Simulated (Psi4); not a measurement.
# CH3AlO (Al(CO)H3): SVWN5/def2-TZVP

What is the energy change on altering one bond length of CH3AlO (Al(CO)H3) at SVWN5/def2-TZVP? The job is set up through a Python script.

The calculation is run with Psi4 1.11.

1 further run of the same task is left out (set aside as unsound or not needed).

## Step 1: The system as given

The species is CH3AlO (6 atoms), meant as a singlet with charge 0. SMILES: `[H][Al]([H])([H])<-[C-]#[O+]`. Geometry: a GFN2-xTB relaxation, a rough one for these elements and not checked as a minimum.

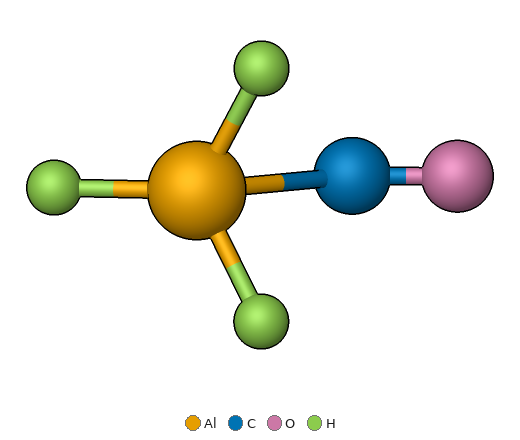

Viewed from a chosen angle; aluminium amber, carbon blue, oxygen pink, hydrogen green.

## Step 2: A single-point energy at SVWN5/def2-TZVP

The input, ch3alo.xyz:

```xyz
6
CH3AlO
Al    -0.199510    -0.012510    -0.765670
C      0.178800     0.454460     1.239830
O      0.582630    -0.003390     2.185370
H      1.364860    -0.193790    -0.688020
H     -0.782320     0.784950    -1.953560
H     -1.144460    -1.029730    -0.017950
```

The input, job.py:

```python
import psi4

psi4.set_memory(1600000000)
psi4.set_num_threads(1)
psi4.set_output_file('output.dat', False)

with open('ch3alo.xyz') as f:
    atoms = ''.join(f.readlines()[2:])
m = psi4.geometry('0 1\n' + atoms + 'symmetry c1')

psi4.set_options({
    'basis': 'def2-TZVP',
    'reference': 'rks',
    'puream': True,
    'e_convergence': 1e-09,
    'd_convergence': 1e-08,
    'scf_type': 'pk',
    'dft_radial_points': 99,
    'dft_spherical_points': 590,
})

energy_value, wavefunction = psi4.energy('scf', dft_functional={"name": "SVWN5", "x_functionals": {"LDA_X": {}}, "c_functionals": {"LDA_C_VWN": {}}}, molecule=m, return_wfn=True)
print('E =', round(energy_value, 9))
```

Launch:

```
$ python job.py
```

output.dat:

```text
[...]
  Running in c1 symmetry.
[...]
  Nuclear repulsion =   81.517240259074100
[...]
  Multiplicity = 1
[...]
  Nalpha       = 15
  Nbeta        = 15
[...]
    Number of basis functions: 117
[...]
   @RKS iter   1:  -355.46699253753519   -3.93987e-01   4.40297e-03 DIIS/ADIIS
[...]
   @RKS iter  11:  -355.59854998476396   -1.21645e-11   5.41263e-09 DIIS
[...]
    Orbital Energies [Eh]
    ---------------------
    Doubly Occupied:
       1A    -55.080056     2A    -18.733400     3A     -9.933225
       4A     -3.888224     5A     -2.521921     6A     -2.514935
       7A     -2.514532     8A     -1.094775     9A     -0.545679
      10A     -0.478172    11A     -0.464965    12A     -0.440474
      13A     -0.333930    14A     -0.275332    15A     -0.260421
[...]
  @RKS Final Energy:  -355.59854998476396
   => Energetics <=
    Nuclear Repulsion Energy =             81.5172402590741001
    One-Electron Energy =                -654.5377769447100036
    Two-Electron Energy =                 249.0420915751989241
    DFT Exchange-Correlation Energy =     -31.6201048743270015
    Empirical Dispersion Energy =           0.0000000000000000
    VV10 Nonlocal Energy =                  0.0000000000000000
    Total Energy =                       -355.5985499847639630
[...]
 Multipole Moments:
 ------------------------------------------------------------------------------------
     Multipole            Electronic (a.u.)      Nuclear  (a.u.)        Total (a.u.)
 ------------------------------------------------------------------------------------
 L = 1.  Multiply by 2.5417464519 to convert [e a0] to [Debye]
 Dipole X            :          0.5400173           -0.5186576            0.0213597
 Dipole Y            :          0.7750116           -0.5500844            0.2249273
 Dipole Z            :          2.9977209           -2.6358589            0.3618620
 Magnitude           :                                                    0.4266059
[...]
```

On the terminal:

```text
E = -355.598549985
```

Wall time 8.7 s (1 thread of Intel Xeon 6975P-C (Granite Rapids), shared host); peak memory 0.7 GiB.

## Step 3: The distorted shape: energy and forces at SVWN5/def2-TZVP

The input, job.py:

```python
import psi4

psi4.set_memory('1600 MB')
psi4.set_num_threads(1)
psi4.core.set_output_file('psi4.out', False)

m = psi4.geometry("""
Al     0.091880    -0.411220    -0.171755
C      0.470190     0.055750     1.833745
O      0.874020    -0.402100     2.779285
H      1.656250    -0.592500    -0.094105
H     -0.782320     0.784950    -1.953560
H     -0.853070    -1.428440     0.575965
units angstrom
symmetry c1
""")

psi4.set_options({
    'basis': 'def2-TZVP',
    'puream': True,
    'e_convergence': 1e-09,
    'd_convergence': 1e-08,
    'scf_type': 'pk',
    'dft_radial_points': 99,
    'dft_spherical_points': 590,
})

result, w = psi4.gradient('scf', dft_functional={"name": "SVWN5", "x_functionals": {"LDA_X": {}}, "c_functionals": {"LDA_C_VWN": {}}}, molecule=m, return_wfn=True)
psi4.oeprop(w, 'QUADRUPOLE', 'DIPOLE', 'MAYER_INDICES', title='SCF')
print('gradient / Eh bohr^-1')
print(result.np.round(6))
print(f'energy = {w.energy():.10f} Eh')
```

Launch:

```
$ python job.py
```

psi4.out:

```text
[...]
  Running in c1 symmetry.
[...]
  Nuclear repulsion =   79.653791797567209
[...]
  Multiplicity = 1
[...]
  Nalpha       = 15
  Nbeta        = 15
[...]
    Number of basis functions: 117
[...]
   @RKS iter   1:  -355.41836375660216   -4.23493e-01   4.42445e-03 ADIIS/DIIS
[...]
   @RKS iter  12:  -355.54611423539598   -5.57066e-12   5.37590e-09 DIIS
[...]
    Orbital Energies [Eh]
    ---------------------
    Doubly Occupied:
       1A    -55.120510     2A    -18.742736     3A     -9.941785
       4A     -3.922405     5A     -2.555552     6A     -2.550480
       7A     -2.548471     8A     -1.103637     9A     -0.554595
      10A     -0.487534    11A     -0.473765    12A     -0.448800
      13A     -0.323524    14A     -0.288951    15A     -0.230312
[...]
  @RKS Final Energy:  -355.54611423539598
   => Energetics <=
    Nuclear Repulsion Energy =             79.6537917975672087
    One-Electron Energy =                -650.3525704312476137
    Two-Electron Energy =                 246.6669595577894256
    DFT Exchange-Correlation Energy =     -31.5142951595050178
    Empirical Dispersion Energy =           0.0000000000000000
    VV10 Nonlocal Energy =                  0.0000000000000000
    Total Energy =                       -355.5461142353959758
[...]
  -Total Gradient:
     Atom            X                  Y                   Z
    ------   -----------------  -----------------  -----------------
       1        0.020077056500    -0.029308945761     0.038494699253
       2        0.004729818153    -0.000400033632     0.017305230851
       3       -0.004858482110    -0.000897933243    -0.019374895250
       4       -0.005807351359     0.002241686873     0.002767918682
       5       -0.018128387080     0.022864285932    -0.039380842379
       6        0.003989220037     0.005497064868     0.000186545188
[...]
 Multipole Moments:
 ------------------------------------------------------------------------------------
     Multipole            Electronic (a.u.)      Nuclear  (a.u.)        Total (a.u.)
 ------------------------------------------------------------------------------------
 L = 1.  Multiply by 2.5417464519 to convert [e a0] to [Debye]
 Dipole X            :          1.0025010           -0.7822583            0.2202427
 Dipole Y            :          0.1431429           -0.1893986           -0.0462558
 Dipole Z            :          3.9414399           -3.1731333            0.7683066
 Magnitude           :                                                    0.8005882
 L = 2.  Multiply by 1.3450342976 to convert [e a0^2] to [Debye ang]
 Quadrupole XX       :        -48.5764652           27.0750982          -21.5013669
 Quadrupole XY       :          0.5768206           -0.1489267            0.4278939
[...]
```

The script printed:

```text
gradient / Eh bohr^-1
[[ 0.020077 -0.029309  0.038495]
 [ 0.00473  -0.0004    0.017305]
 [-0.004858 -0.000898 -0.019375]
 [-0.005807  0.002242  0.002768]
 [-0.018128  0.022864 -0.039381]
 [ 0.003989  0.005497  0.000187]]
energy = -355.5461142354 Eh
```

Wall time 15 s (1 thread of Intel Xeon 6975P-C (Granite Rapids), shared host); peak memory 0.7 GiB.

## Step 4: Results

At SVWN5/def2-TZVP:

| quantity | value |
| --- | --- |
| first shape: total energy | -355.59855 Eh |
| first shape: dipole moment | 1.08 D |
| first shape: HOMO energy | -7.09 eV |
| first shape: LUMO energy | -3.24 eV |
| first shape: HOMO–LUMO gap | 3.85 eV |
| distorted shape: total energy | -355.54611 Eh |
| distorted shape: dipole moment | 2.03 D |
| distorted shape: HOMO energy | -6.27 eV |
| distorted shape: LUMO energy | -3.54 eV |
| distorted shape: HOMO–LUMO gap | 2.72 eV |
| distorted shape: largest force on an atom | 2.694 eV/Å |
| energy change with the Al1–H5 bond stretched from 1.545 to 2.317 Å | 1.427 eV |

In words: With the Al1–H5 bond stretched from 1.545 to 2.317 Å the energy rises by 1.43 eV (138 kJ/mol). The first shape isn't relaxed at this level, so the change isn't measured from a minimum.
